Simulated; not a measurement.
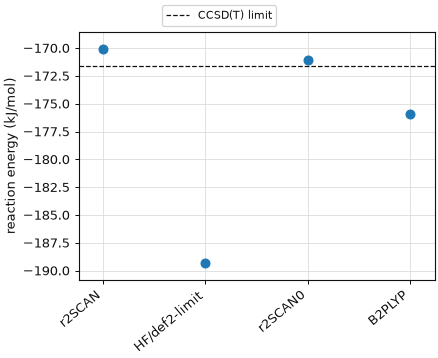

Electronic reaction energy of CH₅AlClGa ([CH3][Al]([Cl])[GaH2]) + SiH₄O (O[SiH3]) → GaAlSiH₅OCl ([SiH3][O][Al]([Cl])[GaH2]) + CH₄ (C) (SMILES in brackets) at several levels (functionals in def2-TZVPP unless a basis is named), isolated molecules at PBE0-D4 triple-zeta geometries, minima by their frequencies, no zero-point or thermal terms. The line is frozen-core CCSD(T) at the basis limit (MP2 extrapolated from triple and quadruple zeta, plus CCSD(T) less MP2 in a smaller set). B2PLYP holds a correlation term that converges slowly with the basis, so part of the distance to the limit is basis error. No dispersion term is added to B2PLYP.

> What do zero-point energy and temperature add?

Zero-point change 2.4 kJ/mol; at 298.15 K and 1 bar the CCSD(T) limit plus thermal terms gives an enthalpy of reaction of −167.3 and a free energy of −162.8 kJ/mol (harmonic PBE0-D4 modes, ideal gas).

> Give the values.

```csv
level,kJ/mol,less CCSD(T) limit
r2SCAN,−170.1,1.5
HF/def2-limit,−189.3,−17.7
r2SCAN0,−171.1,0.5
B2PLYP,−176.0,−4.4
CCSD(T) limit,−171.6,0.0
```

Caveats: no scalar relativity up to krypton; outer-core shells are correlated without core-valence functions, which makes the correlated values less sure; one conformer of each flexible molecule.
